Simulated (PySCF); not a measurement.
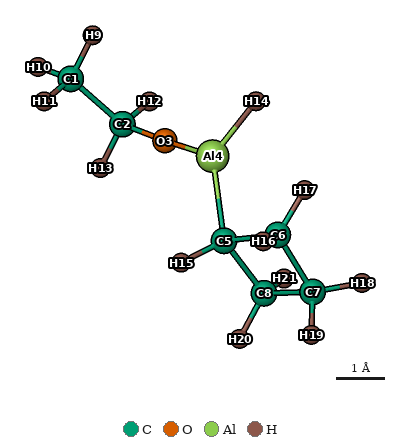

Figure 1. The input geometry (ball-and-stick view, seen at a tilt; atoms are numbered from 1 in the order of the input). Sticks mark near contacts. Bond lengths as drawn: Al–C 2.01 Å, Al–H 1.54 Å, Al–O 1.64 Å, C–C 1.52 to 1.56 Å, C–H 1.09 to 1.10 Å and C–O 1.40 Å.

**Geometry relaxation, with input and output: C₆H₁₃AlO (part 1 of 2)**

- system: C₆H₁₃AlO
- method: PBE0-D3(BJ)/ma-def2-SVP geometry optimisation, gas phase (PySCF 2.14.0)

### The program's output
```
step   0  E = -553.35414764  max force = 0.027998
step   1  E = -553.35936181  max force = 0.005114
step   2  E = -553.35974242  max force = 0.002300
step   3  E = -553.35997851  max force = 0.001712
step   4  E = -553.36029439  max force = 0.001997
step   5  E = -553.35960611  max force = 0.008128
step   6  E = -553.36089294  max force = 0.002332
step   7  E = -553.36109333  max force = 0.001594
step   8  E = -553.36195538  max force = 0.003229
step   9  E = -553.36213576  max force = 0.001986
step  10  E = -553.36220783  max force = 0.001712
step  11  E = -553.36230433  max force = 0.001524
step  12  E = -553.36242368  max force = 0.002222
step  13  E = -553.36248112  max force = 0.002083
step  14  E = -553.36256672  max force = 0.001219
step  15  E = -553.36265812  max force = 0.000712
step  16  E = -553.36285472  max force = 0.001939
step  17  E = -553.36296462  max force = 0.001956
step  18  E = -553.36303447  max force = 0.000529
step  19  E = -553.36305881  max force = 0.000420
step  20  E = -553.36306121  max force = 0.000191
optimisation converged
```

### Trajectory as extended XYZ (Å, eV, eV/Å), 21 frames, from step=0 to step=20
```
21
Properties=species:S:1:pos:R:3:forces:R:3 step=0 energy=-15057.53332
C     3.9994   -0.4523   -0.0330   -0.6618  -0.2835  -0.3423
C     2.8018   -1.0247   -0.7797   -0.4158   0.4348   0.7311
O     1.6072   -0.7427   -0.1075    1.4397  -0.3347  -0.9524
Al    0.2654   -0.3798    0.7706   -1.2729   1.1095  -0.2371
C    -1.2229    0.8654    0.2391    0.5341  -0.3425   0.1300
C    -2.3392    0.8182    1.3113   -0.0059  -0.1280  -0.1996
C    -3.3682    0.4827    0.2257    0.0877  -0.0454   0.0164
C    -2.2512    0.3639   -0.8181    0.1418   0.0012   0.3281
H     4.0549   -0.8858    0.9628    0.1015  -0.1690   0.4099
H     4.9163   -0.6736   -0.5729    0.4545  -0.0638  -0.1866
H     3.8931    0.6260    0.0643    0.0326   0.4482   0.0326
H     2.9057   -2.1124   -0.8715    0.0496  -0.2642  -0.1202
H     2.7510   -0.5947   -1.7869    0.0279   0.0191  -0.3169
H     0.0875   -1.1324    2.0968   -0.1256  -0.4164   0.7364
H    -0.9468    1.9028    0.0142    0.2982   0.0984   0.0089
H    -2.5166    1.7429    1.8585   -0.0293   0.3109   0.2810
H    -2.2006    0.0093    2.0364   -0.0778  -0.1377   0.3023
H    -3.9453   -0.4253    0.3953   -0.3072  -0.2887   0.0547
H    -4.0592    1.2997    0.0216   -0.2851   0.2555  -0.0722
H    -2.3660    1.0048   -1.6915    0.0300   0.1462  -0.3599
H    -2.0843   -0.6579   -1.1618   -0.0161  -0.3497  -0.2442
21
Properties=species:S:1:pos:R:3:forces:R:3 step=1 energy=-15057.67520
C     4.0114   -0.3835   -0.1073    0.0478   0.0427   0.0643
C     2.7860   -0.9388   -0.8049    0.0942  -0.1296  -0.1469
O     1.6305   -0.6899   -0.0965   -0.2630   0.1379   0.1270
Al    0.2704   -0.3886    0.8587   -0.0055  -0.2379   0.1179
C    -1.2224    0.7641    0.3265    0.0400   0.1425  -0.0597
C    -2.4111    0.8074    1.3322    0.0827   0.0357   0.0911
C    -3.3922    0.4605    0.1978   -0.0969   0.0056   0.0023
C    -2.2127    0.2659   -0.7748    0.0160  -0.0044  -0.1035
H     4.1105   -0.8178    0.9007    0.0135   0.0121  -0.0301
H     4.9290   -0.6134   -0.6734   -0.0444   0.0023   0.0012
H     3.9376    0.7113   -0.0038    0.0111  -0.0246   0.0020
H     2.9066   -2.0328   -0.9433   -0.0031   0.0654   0.0042
H     2.7078   -0.5035   -1.8220   -0.0053  -0.0143   0.0526
H     0.1336   -1.1836    2.2495    0.0878   0.0864  -0.1586
H    -0.8575    1.7793    0.0824   -0.0494  -0.0649   0.0287
H    -2.5767    1.7726    1.8384    0.0038  -0.0237  -0.0377
H    -2.3640    0.0367    2.1202   -0.0029  -0.0125   0.0120
H    -4.0212   -0.4275    0.3689    0.0052   0.0238  -0.0074
H    -4.0592    1.2929   -0.0766    0.0287  -0.0134  -0.0174
H    -2.2462    0.8862   -1.6853    0.0276  -0.0352   0.0349
H    -2.0798   -0.7780   -1.1058    0.0118   0.0059   0.0232
21
Properties=species:S:1:pos:R:3:forces:R:3 step=2 energy=-15057.68556
C     3.9627   -0.4161   -0.1274    0.0369   0.0124   0.0276
C     2.7351   -0.9805   -0.8165    0.0110  -0.0327  -0.0203
O     1.5814   -0.7399   -0.0963   -0.0665   0.0342   0.0118
Al    0.2375   -0.4642    0.8841    0.1183   0.0105   0.0515
C    -1.1813    0.7752    0.3640   -0.0859  -0.0143  -0.0140
C    -2.3898    0.8581    1.3430    0.0204  -0.0026   0.0078
C    -3.3557    0.5280    0.1865   -0.0202  -0.0110   0.0054
C    -2.1580    0.2926   -0.7587   -0.0342   0.0044   0.0058
H     4.0796   -0.8545    0.8767    0.0031   0.0070  -0.0249
H     4.8740   -0.6370   -0.7069   -0.0317   0.0061   0.0071
H     3.8832    0.6775   -0.0179   -0.0032  -0.0237  -0.0024
H     2.8632   -2.0710   -0.9600    0.0003   0.0069   0.0034
H     2.6437   -0.5410   -1.8293   -0.0062  -0.0038   0.0190
H     0.1169   -1.2800    2.2501    0.0121  -0.0095  -0.0580
H    -0.7803    1.7745    0.1254    0.0152  -0.0122   0.0048
H    -2.5418    1.8326    1.8342    0.0035  -0.0164  -0.0228
H    -2.3826    0.0935    2.1401   -0.0099   0.0168  -0.0176
H    -4.0133   -0.3407    0.3498    0.0059   0.0255  -0.0112
H    -3.9917    1.3757   -0.1126    0.0240  -0.0081  -0.0034
H    -2.1522    0.9003   -1.6771    0.0164  -0.0155   0.0168
H    -2.0428   -0.7597   -1.0728   -0.0093   0.0260   0.0135
21
Properties=species:S:1:pos:R:3:forces:R:3 step=3 energy=-15057.69198
C     3.9785   -0.4055   -0.1454   -0.0145  -0.0100  -0.0103
C     2.7351   -0.9574   -0.8184   -0.0186   0.0571   0.0643
O     1.5907   -0.6917   -0.0887    0.0710   0.0064  -0.0880
Al    0.2599   -0.4403    0.9106   -0.0142   0.0088  -0.0256
C    -1.1953    0.7556    0.3800   -0.0297  -0.0451   0.0346
C    -2.4118    0.8507    1.3470   -0.0086   0.0172  -0.0585
C    -3.3689    0.5332    0.1780    0.0471  -0.0277   0.0070
C    -2.1611    0.2498   -0.7412   -0.0102   0.0425   0.0330
H     4.1112   -0.8498    0.8531    0.0000  -0.0028   0.0030
H     4.8758   -0.6292   -0.7434    0.0042  -0.0009  -0.0030
H     3.9079    0.6873   -0.0296   -0.0040  -0.0020  -0.0015
H     2.8452   -2.0493   -0.9556   -0.0004  -0.0346   0.0005
H     2.6390   -0.5218   -1.8312   -0.0025   0.0008  -0.0110
H     0.1791   -1.2701    2.2610   -0.0047  -0.0346   0.0624
H    -0.8025    1.7541    0.1269   -0.0099   0.0264  -0.0133
H    -2.5587    1.8266    1.8350    0.0021   0.0013   0.0117
H    -2.4236    0.0851    2.1415    0.0003  -0.0078  -0.0053
H    -4.0585   -0.3101    0.3375   -0.0105   0.0072  -0.0009
H    -3.9674    1.3982   -0.1455    0.0110   0.0149  -0.0005
H    -2.1273    0.8235   -1.6796   -0.0032  -0.0043  -0.0143
H    -2.0567   -0.8138   -1.0140   -0.0048  -0.0127   0.0158
21
Properties=species:S:1:pos:R:3:forces:R:3 step=4 energy=-15057.70058
C     3.9900   -0.3910   -0.1757   -0.0349  -0.0153  -0.0373
C     2.7355   -0.9260   -0.8415   -0.0090   0.0551   0.0563
O     1.5951   -0.6290   -0.1182    0.0796   0.0106  -0.1027
Al    0.2869   -0.4263    0.9202   -0.0921   0.0028  -0.0047
C    -1.2100    0.7301    0.4111    0.0439  -0.0622   0.0307
C    -2.4317    0.8346    1.3669   -0.0362   0.0392  -0.0779
C    -3.3797    0.5636    0.1791    0.0625  -0.0509   0.0092
C    -2.1681    0.1928   -0.7013    0.0051   0.0648   0.0325
H     4.1326   -0.8437    0.8169   -0.0054  -0.0087   0.0247
H     4.8763   -0.6172   -0.7878    0.0312  -0.0057  -0.0036
H     3.9291    0.7009   -0.0521   -0.0013   0.0183   0.0007
H     2.8248   -2.0212   -0.9685    0.0014  -0.0309  -0.0019
H     2.6466   -0.4980   -1.8579    0.0052  -0.0006  -0.0169
H     0.2596   -1.2819    2.2557   -0.0061  -0.0313   0.0832
H    -0.8404    1.7316    0.1358   -0.0190   0.0386  -0.0264
H    -2.5618    1.8010    1.8769    0.0026   0.0097   0.0394
H    -2.4712    0.0487    2.1393    0.0085  -0.0309  -0.0002
H    -4.1358   -0.2231    0.3241   -0.0249  -0.0032   0.0062
H    -3.8987    1.4680   -0.1720    0.0107   0.0330   0.0010
H    -2.0944    0.6998   -1.6746   -0.0136   0.0024  -0.0330
H    -2.0929   -0.8895   -0.8977   -0.0081  -0.0349   0.0208
21
Properties=species:S:1:pos:R:3:forces:R:3 step=5 energy=-15057.68185
C     3.9864   -0.3119   -0.2737   -0.0542  -0.0224  -0.1213
C     2.7058   -0.7937   -0.9285    0.0978   0.0102  -0.0346
O     1.5724   -0.3643   -0.2647    0.0720   0.0635  -0.1265
Al    0.3967   -0.3791    0.9396   -0.4180  -0.0640   0.1739
C    -1.2483    0.6098    0.5269    0.2768  -0.3115   0.0877
C    -2.4937    0.7429    1.4338   -0.1054   0.3571  -0.1102
C    -3.3560    0.7010    0.1560   -0.0058  -0.2740   0.0506
C    -2.1965   -0.0428   -0.5272    0.0527   0.2358  -0.0873
H     4.1442   -0.7786    0.7082   -0.0237  -0.0230   0.0844
H     4.8440   -0.5588   -0.9151    0.1173  -0.0222   0.0101
H     3.9613    0.7786   -0.1428    0.0136   0.0766   0.0050
H     2.7206   -1.8993   -0.9928    0.0006  -0.0011  -0.0251
H     2.6653   -0.4158   -1.9668    0.0267  -0.0307  -0.0301
H     0.5993   -1.3169    2.2053    0.0272  -0.0038   0.0844
H    -0.9814    1.6142    0.1560   -0.0058   0.0473  -0.0589
H    -2.5669    1.6372    2.0692    0.0022   0.0654   0.0702
H    -2.6630   -0.1361    2.0745    0.0237  -0.1173  -0.0322
H    -4.3484    0.2264    0.1841   -0.0631  -0.0748   0.0551
H    -3.4694    1.7075   -0.2735    0.0173   0.0700   0.0114
H    -1.9834    0.1362   -1.5905   -0.0414   0.0942  -0.0916
H    -2.2919   -1.1325   -0.3941   -0.0106  -0.0751   0.0850
21
Properties=species:S:1:pos:R:3:forces:R:3 step=6 energy=-15057.71687
C     3.9943   -0.3566   -0.2057   -0.0230  -0.0064  -0.0555
C     2.7442   -0.8633   -0.8992   -0.0039  -0.0285  -0.0093
O     1.5854   -0.5019   -0.2357    0.0052   0.0390  -0.0386
Al    0.3355   -0.4397    0.8966   -0.1199  -0.0273   0.0566
C    -1.2307    0.6527    0.4561    0.0733   0.0587  -0.0570
C    -2.4497    0.8069    1.4033   -0.0399  -0.0489  -0.0085
C    -3.3890    0.6552    0.1909    0.0630   0.0690  -0.0177
C    -2.2123    0.0837   -0.6181    0.0481  -0.0728   0.0400
H     4.1191   -0.8193    0.7844   -0.0164  -0.0056   0.0387
H     4.8838   -0.5912   -0.8096    0.0502  -0.0117   0.0101
H     3.9480    0.7348   -0.0762    0.0054   0.0349   0.0019
H     2.7981   -1.9654   -0.9966    0.0126   0.0081  -0.0063
H     2.7059   -0.4598   -1.9287    0.0167  -0.0049  -0.0024
H     0.4337   -1.3506    2.1988    0.0003   0.0058   0.0206
H    -0.8957    1.6522    0.1241   -0.0145  -0.0045  -0.0108
H    -2.5206    1.7430    1.9771    0.0068   0.0156   0.0505
H    -2.5546   -0.0309    2.1125    0.0108  -0.0143   0.0169
H    -4.2853    0.0265    0.3055   -0.0269  -0.0166   0.0147
H    -3.7033    1.6343   -0.2024   -0.0183   0.0217   0.0098
H    -2.0748    0.4331   -1.6519   -0.0204   0.0146  -0.0382
H    -2.2361   -1.0192   -0.6425   -0.0091  -0.0259  -0.0156
21
Properties=species:S:1:pos:R:3:forces:R:3 step=7 energy=-15057.72232
C     3.9880   -0.3626   -0.1815   -0.0110  -0.0040  -0.0437
C     2.7577   -0.8741   -0.9064    0.0068  -0.0149  -0.0110
O     1.5807   -0.5058   -0.2786   -0.0057   0.0387  -0.0383
Al    0.3300   -0.4582    0.8561   -0.0820  -0.0087   0.0538
C    -1.2295    0.6503    0.4355    0.0680  -0.0040  -0.0272
C    -2.4304    0.8065    1.4058   -0.0270   0.0260  -0.0025
C    -3.3898    0.6807    0.2070    0.0022  -0.0085   0.0038
C    -2.2350    0.0951   -0.6231    0.0364  -0.0124  -0.0115
H     4.0807   -0.8151    0.8173   -0.0148  -0.0013   0.0279
H     4.8961   -0.6057   -0.7542    0.0350  -0.0102   0.0137
H     3.9409    0.7305   -0.0645    0.0038   0.0231  -0.0010
H     2.8147   -1.9767   -0.9947    0.0065  -0.0004  -0.0032
H     2.7485   -0.4778   -1.9394    0.0144  -0.0081   0.0028
H     0.4282   -1.3799    2.1512   -0.0042  -0.0002   0.0109
H    -0.8926    1.6485    0.1039   -0.0096   0.0081  -0.0134
H    -2.4803    1.7364    1.9934    0.0066  -0.0020   0.0329
H    -2.5333   -0.0380    2.1074    0.0113  -0.0258   0.0070
H    -4.2938    0.0639    0.3323   -0.0149  -0.0016   0.0081
H    -3.6977    1.6669   -0.1734    0.0011   0.0253   0.0055
H    -2.1122    0.4470   -1.6588   -0.0134   0.0056  -0.0156
H    -2.2736   -1.0072   -0.6524   -0.0098  -0.0245   0.0009
21
Properties=species:S:1:pos:R:3:forces:R:3 step=8 energy=-15057.74578
C     3.9212   -0.3885   -0.0225    0.0350   0.0226   0.0071
C     2.8224   -0.9057   -0.9321    0.1040   0.0356  -0.0401
O     1.5664   -0.4518   -0.5530    0.0103  -0.0100  -0.0138
Al    0.3312   -0.5094    0.6133   -0.0551   0.0359   0.0592
C    -1.2246    0.6297    0.3020   -0.0136  -0.1238   0.0719
C    -2.3145    0.7899    1.3979    0.0410   0.1660   0.0369
C    -3.3839    0.7840    0.2932   -0.1381  -0.1468   0.0604
C    -2.3571    0.1343   -0.6507   -0.0248   0.1151  -0.1129
H     3.7992   -0.7721    1.0037   -0.0017   0.0114  -0.0138
H     4.9133   -0.7023   -0.3871   -0.0330  -0.0034   0.0187
H     3.9051    0.7127    0.0165    0.0033  -0.0274  -0.0090
H     2.8536   -2.0122   -0.9483   -0.0224  -0.0241  -0.0090
H     3.0158   -0.5706   -1.9686    0.0011  -0.0285   0.0195
H     0.4550   -1.4880    1.8687    0.0132  -0.0058  -0.0500
H    -0.8988    1.6266   -0.0412    0.0079   0.0244  -0.0071
H    -2.2514    1.6782    2.0491   -0.0091  -0.0320  -0.0268
H    -2.3945   -0.0941    2.0538    0.0016  -0.0196  -0.0338
H    -4.3220    0.2371    0.4888    0.0114   0.0284  -0.0156
H    -3.6432    1.8053   -0.0283    0.0405  -0.0012  -0.0105
H    -2.3250    0.4866   -1.6948    0.0164  -0.0236   0.0336
H    -2.4655   -0.9640   -0.6753    0.0121   0.0070   0.0350
21
Properties=species:S:1:pos:R:3:forces:R:3 step=9 energy=-15057.75069
C     3.8861   -0.3943    0.0228    0.0279   0.0173   0.0221
C     2.8543   -0.9091   -0.9633    0.0278   0.0128   0.0072
O     1.5768   -0.4252   -0.6892   -0.0042   0.0084   0.0267
Al    0.3354   -0.5209    0.4795    0.0272   0.0297   0.0368
C    -1.2281    0.6290    0.2612   -0.0092  -0.0845  -0.0045
C    -2.2616    0.7794    1.4124    0.0461   0.0900   0.0173
C    -3.3811    0.8152    0.3592   -0.0890  -0.1021   0.0338
C    -2.4126    0.1527   -0.6373   -0.0459   0.0889  -0.0461
H     3.6583   -0.7389    1.0454    0.0112   0.0083  -0.0236
H     4.8962   -0.7519   -0.2367   -0.0339   0.0011   0.0019
H     3.9041    0.7074    0.0266    0.0007  -0.0246  -0.0065
H     2.8653   -2.0165   -0.9582   -0.0184  -0.0118  -0.0076
H     3.1330   -0.5977   -1.9865   -0.0051  -0.0103   0.0011
H     0.4835   -1.5535    1.6868    0.0001  -0.0191  -0.0358
H    -0.9193    1.6306   -0.0858    0.0110   0.0105   0.0005
H    -2.1535    1.6446    2.0882   -0.0087  -0.0193  -0.0343
H    -2.3239   -0.1263    2.0403   -0.0040  -0.0061  -0.0157
H    -4.3273    0.2965    0.5890    0.0150   0.0183  -0.0133
H    -3.6178    1.8491    0.0600    0.0232  -0.0115  -0.0083
H    -2.4280    0.5007   -1.6830    0.0192  -0.0145   0.0287
H    -2.5363   -0.9446   -0.6487    0.0089   0.0184   0.0195
21
Properties=species:S:1:pos:R:3:forces:R:3 step=10 energy=-15057.75265
C     3.9221   -0.3872   -0.0030   -0.0113  -0.0075   0.0386
C     2.8575   -0.9074   -0.9506   -0.0343   0.0140   0.0309
O     1.5890   -0.4227   -0.6358    0.0055   0.0323   0.0057
Al    0.3291   -0.5059    0.5139    0.0880  -0.0182  -0.0341
C    -1.2384    0.6352    0.2710   -0.0200   0.0030  -0.0070
C    -2.2828    0.7858    1.4125    0.0063  -0.0152  -0.0026
C    -3.3983    0.7939    0.3529    0.0025  -0.0011  -0.0014
C    -2.4120    0.1484   -0.6369   -0.0085   0.0042   0.0091
H     3.7234   -0.7192    1.0293    0.0081   0.0082  -0.0112
H     4.9207   -0.7543   -0.2887   -0.0095  -0.0040  -0.0126
H     3.9461    0.7137   -0.0123   -0.0010  -0.0072  -0.0051
H     2.8652   -2.0152   -0.9427   -0.0013   0.0038   0.0085
H     3.1044   -0.6007   -1.9832   -0.0219  -0.0046  -0.0105
H     0.4653   -1.5478    1.7127   -0.0174  -0.0128  -0.0038
H    -0.9311    1.6375   -0.0773    0.0089  -0.0053   0.0033
H    -2.1923    1.6587    2.0789   -0.0017   0.0019  -0.0119
H    -2.3379   -0.1157    2.0474   -0.0001   0.0110   0.0025
H    -4.3368    0.2611    0.5776    0.0057   0.0011  -0.0013
H    -3.6482    1.8226    0.0471   -0.0031  -0.0071  -0.0016
H    -2.4209    0.4968   -1.6816    0.0052  -0.0028   0.0054
H    -2.5195   -0.9504   -0.6494   -0.0001   0.0064  -0.0009
21
Properties=species:S:1:pos:R:3:forces:R:3 step=11 energy=-15057.75527
C     3.9210   -0.3965    0.0050   -0.0169  -0.0156   0.0256
C     2.8483   -0.9156   -0.9337    0.0172   0.0324  -0.0131
O     1.5910   -0.3917   -0.6391    0.0162   0.0136   0.0201
Al    0.3275   -0.5110    0.5037    0.0094  -0.0040  -0.0508
C    -1.2338    0.6379    0.2601   -0.0294   0.0574   0.0170
C    -2.2706    0.8066    1.4057   -0.0260  -0.0758   0.0037
C    -3.3945    0.8053    0.3545    0.0404   0.0784  -0.0242
C    -2.4162    0.1509   -0.6360    0.0217  -0.0696   0.0279
H     3.7154   -0.7022    1.0434    0.0036   0.0044   0.0096
H     4.9114   -0.7899   -0.2720    0.0083  -0.0070  -0.0102
H     3.9667    0.7029   -0.0284   -0.0009   0.0041  -0.0040
H     2.8308   -2.0229   -0.8994    0.0032   0.0030   0.0045
H     3.1078   -0.6374   -1.9716   -0.0212  -0.0231  -0.0071
H     0.4494   -1.5919    1.6694   -0.0092  -0.0022  -0.0075
H    -0.9203    1.6348   -0.0993    0.0075  -0.0193   0.0082
H    -2.1737    1.6856    2.0622    0.0018   0.0125  -0.0017
H    -2.3254   -0.0895    2.0486    0.0029   0.0234   0.0151
H    -4.3341    0.2794    0.5889    0.0057  -0.0096   0.0054
H    -3.6402    1.8323    0.0396   -0.0221  -0.0038   0.0045
H    -2.4281    0.4882   -1.6838   -0.0057   0.0057  -0.0037
H    -2.5264   -0.9476   -0.6355   -0.0063  -0.0047  -0.0191
```

The PBE0-D3(BJ)/ma-def2-SVP geometry optimisation behind this (21 atoms in its input) took 4.5 min (wall time) on one thread of Intel Xeon 6975P-C, with a peak memory of 1.2 GiB. The host was shared with other jobs.
